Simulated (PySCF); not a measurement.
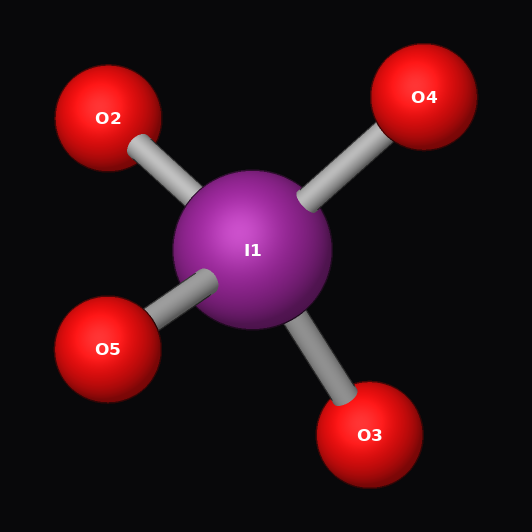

The questions are on atomic polar tensor charges. State: charge −1, singlet. Computed geometry: PBE0/def2-SVPD with core potentials optimisation. Properties computed with RKS-based PBE0, I def2-SVPD with ECP28, O def2-SVPD; scalar-relativistic core potentials; density fitting (PySCF 2.14.0).

List the atomic polar tensor charges.

```tsv
atom	value (e)
I1	2.04
O2	−0.76
O3	−0.76
O4	−0.76
O5	−0.76
```

The PySCF run behind this (5 atoms in its input) took 16 s of wall time on 4 threads (processor not recorded).
